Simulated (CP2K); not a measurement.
Methyl isothiocyanate has these distinct C atoms: C1 (bonded to N and 3 H) and C3 (bonded to N and S).

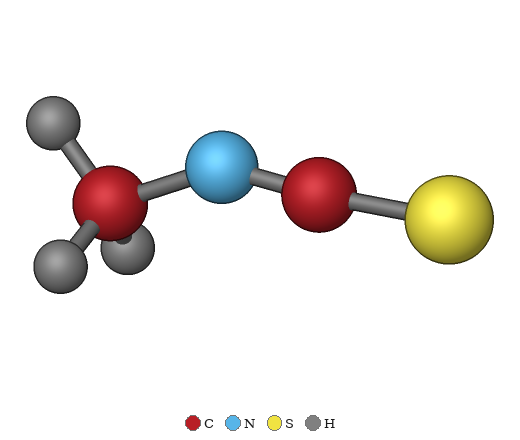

The molecule (carbon red, nitrogen blue, sulfur yellow, hydrogen grey).

```xyz
7

C    -0.9849   -0.0242    0.0047
N     0.3755    0.4082    0.0154
C     1.5442    0.1305   -0.0025
S     3.1094   -0.1098   -0.0221
H    -1.2016   -0.5898   -0.9134
H    -1.6489    0.8479    0.0427
H    -1.1936   -0.6627    0.8752
```

Their partial C K spectra (CP2K XAS_TDP, all-electron GAPW, PBEh(45%), aug-cc-pVDZ, TDA, GW2X-corrected core level, no relativity) are given in random order, each times the number of alike atoms.

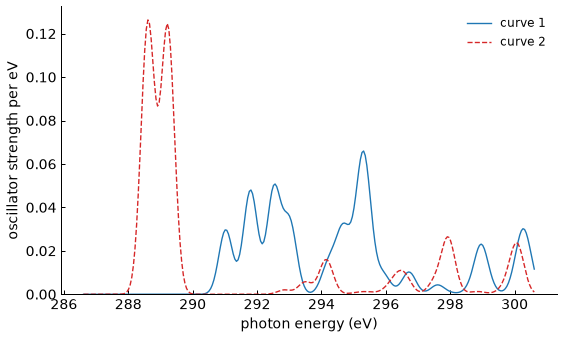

Gaussian full width 0.5 eV, oscillator strength per eV, alike atoms added, rows of zeros left out.

**Question.** Which curve belongs to which atom?

Curve 1: C1 (bonded to N and 3 H), leading line at 291.03 eV (f = 0.016 an atom), ionisation energy 294.25 eV, term value 3.22 eV. Curve 2: C3 (bonded to N and S), leading line at 288.61 eV (f = 0.066 an atom), ionisation energy 294.81 eV, term value 6.20 eV. The leading line of an atom is its first one with 35 % of the strongest within 2.5 eV of its lowest line over the strength cut. A line lies at the core ionisation energy, which rises as an atom loses charge to its neighbours or to a π system, less the term value, which is large for a low π* or σ* orbital with weight on that atom.

The run (CP2K, core-level spectrum, PBEh(45%), all-electron, C2H3NS, 7 atoms, basis aug-cc-pVDZ) took 16 s on 2 threads of Arm Neoverse V2, shared host.

[Banner, clock and machine lines of the logs are left out without a mark of their own.]

[Logs are printed without paths, hosts, clocks, repeated set-up lines and the standing remarks that a program may print on its own settings, such as how far it seeks lower states.]

[Hosts, paths, dates, database ids (printed as entryN), source tags and the programs' standing remarks are cut or masked in the printed files.]
